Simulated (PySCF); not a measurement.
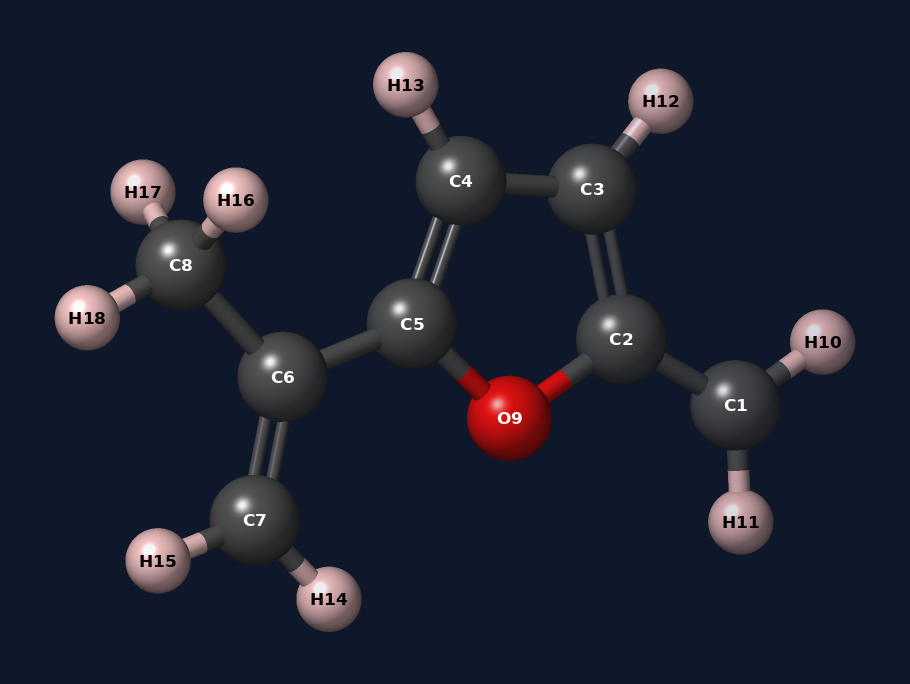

Charge 0, doublet. Computed geometry: GFN2-xTB optimisation. No frequency run is at hand to confirm it as a minimum. Method: UKS B3LYP, pcH-1 on C H O, non-relativistic (PySCF 2.14.0). Fermi-contact and spin-dipolar terms alone, no spin-orbit part.

> Which nucleus has the largest dipolar (anisotropic) hyperfine coupling?

13C at C1: principal values −42.3, −41.3, 83.6 MHz.

List the isotropic and dipolar parts for the nuclei with the largest dipolar parts, one of each equivalent set.

```csv
atom,isotope,a_iso (MHz),dipolar part (MHz)
C1,13C,43.0,"−42.3, −41.3, 83.6"
C5,13C,34.2,"−30.0, −28.9, 58.9"
C3,13C,32.3,"−28.2, −27.7, 55.9"
C7,13C,21.8,"−20.9, −19.6, 40.4"
C2,13C,−37.9,"−22.8, 9.3, 13.5"
H11,1H,−33.8,"−19.7, −0.3, 20.1"
H10,1H,−33.0,"−19.1, −0.7, 19.8"
C4,13C,−26.7,"−18.0, 8.6, 9.5"
```

Run time: the PySCF run behind this (18 atoms in its input) took 1.9 min of wall time on one thread of Arm Neoverse V1, with a peak memory of 1.1 GiB. The host was shared, so the time is rough.
